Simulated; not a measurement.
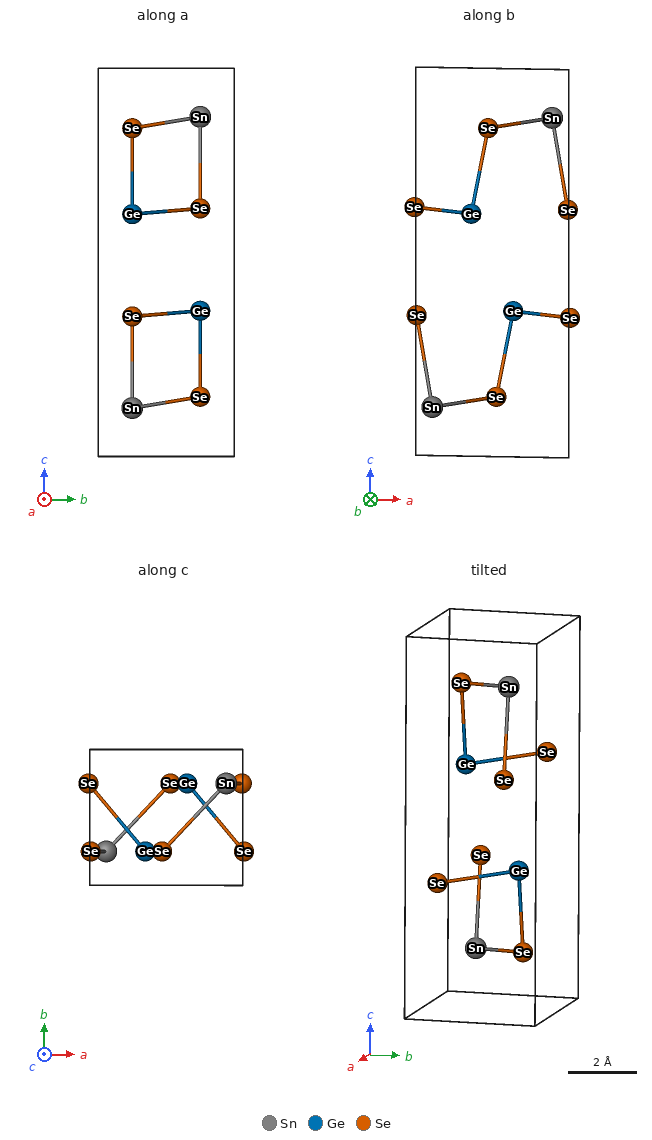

An orthographic ball-and-stick view of the structure, along the a axis, along the b axis, along the c axis and slightly off an axis. Lines trace the edges of the conventional unit cell.

Lattice parameters: a = 4.562 Å, b = 4.043 Å, c = 11.545 Å, α = 90.00°, β = 90.99°, γ = 90.00°.

From the views, write a table of Wyckoff sites, with free fractional coordinates to two decimals.

Answer. Space group P2_1/m (No. 11).
```
atom  site     x     y     z
  Sn    2e  0.11  0.25  0.12
  Ge    2e  0.36  0.25  0.62
  Se    2e  0.47  0.25  0.85
  Se    2e  0.01  0.25  0.36
```

Starting structure: a structure type filled with these elements by a generator (whether the compound takes this form wasn't checked). Earlier steps of the study may have refined or changed the cell and positions. It was set up as input for a calculation with the program.

Run time: the PBE elastic-constant run behind this (8 atoms in its input) was stopped at its time limit after 30 min of wall time on one thread of Intel Xeon Platinum 8488C (Sapphire Rapids), with a peak memory of 1.4 GiB. The host was shared, so the time is rough. The program was a development build.
